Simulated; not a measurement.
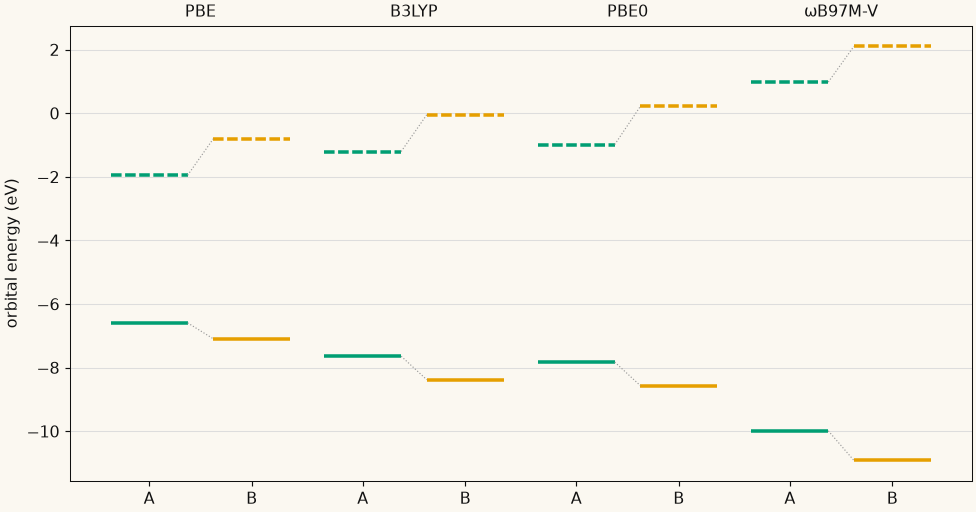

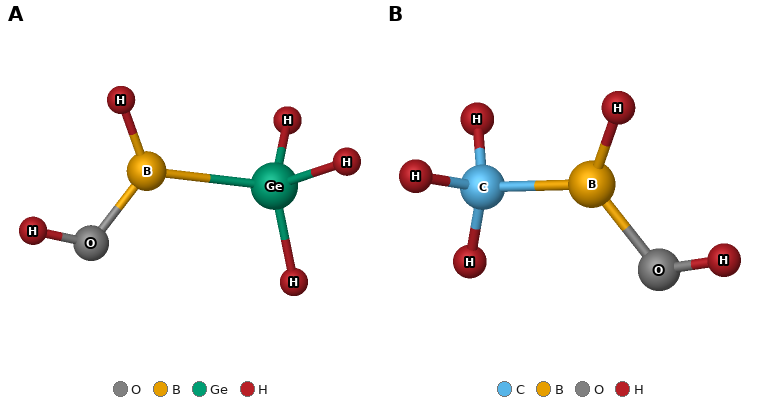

One change: A, BGeH₅O (SMILES O[BH][GeH3]), becomes B, CH₅BO (SMILES CBO). GeH₃ on B is replaced by CH₃. HOMO (solid) and LUMO (dashed) computed in def2-TZVPP at PBE0-D4/def2-TZVP geometries, both minima by their frequencies, gas phase. Empty levels above zero depend strongly on the basis.

### What does the change do to HOMO and LUMO?

PBE: the HOMO falls by 0.50 eV, the LUMO rises by 1.14 eV, and the separation goes from 4.64 to 6.29 eV. B3LYP: the HOMO falls by 0.74 eV, the LUMO rises by 1.16 eV, and the separation goes from 6.44 to 8.33 eV. PBE0: the HOMO falls by 0.74 eV, the LUMO rises by 1.20 eV, and the separation goes from 6.84 to 8.78 eV. ωB97M-V: the HOMO falls by 0.93 eV, the LUMO rises by 1.12 eV, and the separation goes from 10.97 to 13.02 eV.

### Do the functionals agree on the effect?

They agree on the direction for both levels; the HOMO shift lies between −0.93 and −0.50 eV and the LUMO shift between 1.12 and 1.20 eV, while the separations themselves differ by up to 6.7 eV between functionals.
